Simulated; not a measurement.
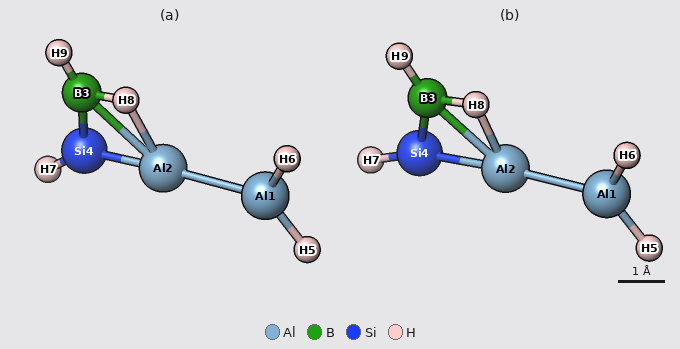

The structure of Al2BSiH5 before (left) and after (right) a relaxation, at one scale.

The picture is a ball-and-stick view, seen from a free direction.

Level of theory: RKS PBE-D4/def2-SVP. Set-up: force threshold 0.03 eV/Å; at most 250 steps.

Q: Describe what moved and what it gained.

A: After 5 geometry steps the energy has fallen by 94.7 kJ/mol. Largest force component: 3.6 eV/Å at the start, 0.018 eV/Å at the end. The largest move after the best rigid fit is that of H7, 0.43 Å. By element the largest moves are H 0.43 Å, Si 0.19 Å, B 0.17 Å, Al 0.09 Å. Some distances before and after: Al2–Si4 2.017 → 2.234 Å, Al2–B3 2.454 → 2.318 Å, B3–H8 1.150 → 1.280 Å, Al2–H8 1.954 → 1.844 Å. Among the angles between lasting bonds that change: Al2–Si4–H7 143.2° → 161.0°, Si4–B3–H9 152.4° → 138.9°, Al2–Si4–B3 78.6° → 67.6°.

The run behind this (9 atoms in its input) took 8.5 s of wall time on 2 threads of Intel Xeon at 2.3 GHz. The command was `dft run in.yaml --threads 2 --pin off --events-out ev --progress --plain --max-ram 4352MiB`. The host was shared, so the time is rough. The program was a development build.
